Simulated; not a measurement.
## 1T-CdBrI under 1T-NbTe2, AA': dipole of the cell against applied field, fitted and tested on a withheld row

System: 1T-CdBrI under 1T-NbTe2, AA', 1 I, 1 Cd, 1 Br, 2 Te and 1 Nb in the cell. Cell as run: a = 3.834, b = 3.834, c = 28.334 Å, angles 90.0, 90.0, 120.0°, 6 atoms. From the study “Stack of 1T-CdBrI under 1T-NbTe2, upper layer turned by 180° in a perpendicular field”.

Method: plane-wave DFT, PBE-D3(BJ), built-in PAW; response to a field along the normal, atoms held. The program's warnings: vacuum below Fermi and xc potential rough in thin density. There is no gap over 0.03 eV, with or without the field. The first relaxation ran with spin and lost its moment, and the later runs have none; other magnetic states were not tried. Spin-orbit coupling is left out, which matters for the bands of elements this heavy.

Computed values, one withheld:

| applied field (V/Å) | dipole of the cell (e·Å) |
| --- | --- |
| -0.3 | -0.2708 |
| -0.1 | -0.1072 |
| 0 | ? |
| 0.1 | 0.0565 |
| 0.5 | 0.3865 |

Choose a law, fit it, and give the withheld dipole of the cell (applied field = 0 V/Å).

**Law.** In a weak field the induced dipole is proportional to the field, so the points should lie on a straight line whose intercept is the permanent dipole. In symbols, p = c0 + c1 F, with dipole of the cell in e·Å.

**Fit.** Least squares on 4 rows: the means are 0.05 for F and 0.01625 for the value; the sums about the means are Sxx = 0.35 and Sxy = 0.28761. So c1 = Sxy/Sxx = 0.821743 and c0 = 0.01625 − c1 × 0.05 = -0.024837.

| applied field (V/Å) | computed | fit | computed − fit |
| --- | --- | --- | --- |
| -0.3 | -0.2708 | -0.27136 | 0.00056 |
| -0.1 | -0.1072 | -0.10701 | -0.00019 |
| 0.1 | 0.0565 | 0.05734 | -0.00084 |
| 0.5 | 0.3865 | 0.38603 | 0.00047 |

The slope, 0.822 e Å²/V, is the response of the cell; times 14.40 eV Å it is a polarisability volume α of 11.8 Å³. Over the cell's area of 12.73 Å², 4πα/A = 11.7 Å, which in a slab model is d (1 − 1/ε).

**Prediction.** At applied field = 0 V/Å the law predicts -0.02484 e·Å. The computed value is -0.0254 e·Å, 0.00056 below the prediction. The row lies between fitted rows, so this is an interpolation. The miss is about equal to the rms residual of the fit, 0.00056.

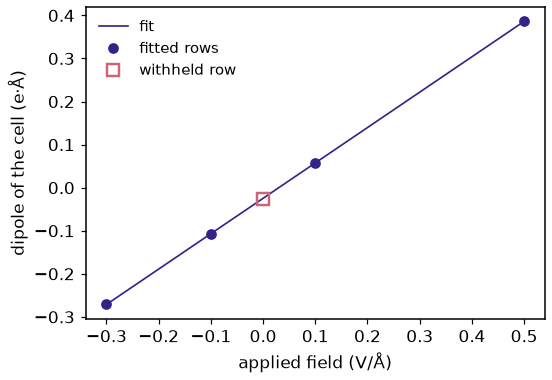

The rows, the fitted law and the withheld row.

Wall times in the study that this comes from, which may hold more runs than are used here (PBE-D3(BJ), NbCdTe2IBr, 6 atoms, k-mesh 12×12×1, cutoff 420 eV), all on 4 threads of Intel Xeon Platinum 8375C at 2.90GHz (Ice Lake), shared host:

| run | runs | wall time |
| --- | --- | --- |
| SCF, bands and DOS | 2 | 26 to 28 s each |
| SCF and bands | 3 | 18 to 20 s each |

[Hosts, paths, dates, database ids (printed as entryN), source tags and the programs' standing remarks are cut or masked in the printed files.]

[Maps of the electrostatic potential energy from the program leave out the sawtooth potential of an applied field or a dipole correction, so their vacuum need not be flat; planar profiles and work functions include it.]
